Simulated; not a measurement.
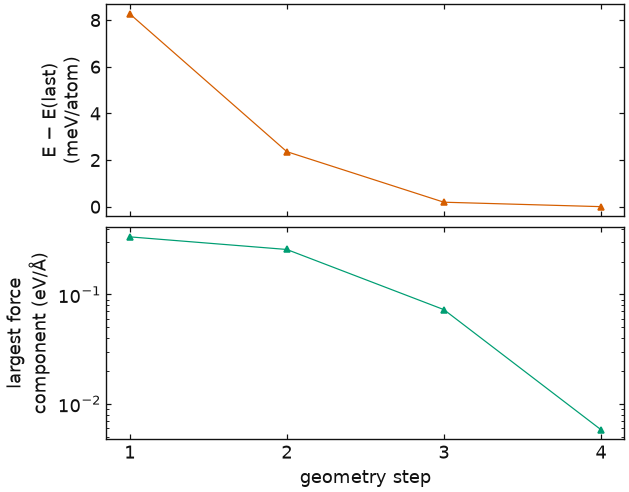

History of a geometry optimisation. Only the atoms move.

```
crystal:
  lattice:
    - [4.7333242338, 0.0, 0.0]
    - [-2.3666621169, 3.9039800294, 0.0]
    - [0.0, 0.0, 32.0]
  atoms:
    - { symbol: La, position: [0.0, 0.0, 0.508567458] }
    - { symbol: Se, position: [0.3333333333, 0.6666666667, 0.5479589731] }
    - { symbol: I, position: [0.6666666667, 0.3333333333, 0.443473569] }
  periodic: [true, true, false]
basis:
  ecutwfc: "300 eV"
kpoints:
  mp_grid: { grid: [6, 6, 1] }
hamiltonian:
  xc: pbe
  dispersion: d3bj
scf:
  occupations: { method: gaussian, width: 0.02 }
output:
  forces: true
  eigenvalues: true
  stress: true
relax:
  adjacent_minimum: "off"
  f_tol: 0.01
  max_steps: 40
```

Command:
```bash
dft run input.yaml --threads 2 --pin off --max-ram 4096MiB --backend cpu --events-out ev --progress --plain --runs-dir out
```

**How did it end, and what did it gain?**

The optimisation met its thresholds at geometry 4, counting the start as the first. The energy fell by about 8.3 meV/atom from the first step to the last. The largest force component goes from about 0.34 eV/Å at the start to 6 × 10⁻³ eV/Å at the end.

**Is anything amiss with this input?**

Its settings were drawn outside the usual range, so the numbers aren't converged properties of the system.

Timing: the calculation behind this (3 atoms in its input) took 33 s (wall time) on 2 threads of Arm Neoverse V1, with a peak memory of 0.6 GiB. The host was shared with other jobs. The program was a development build.
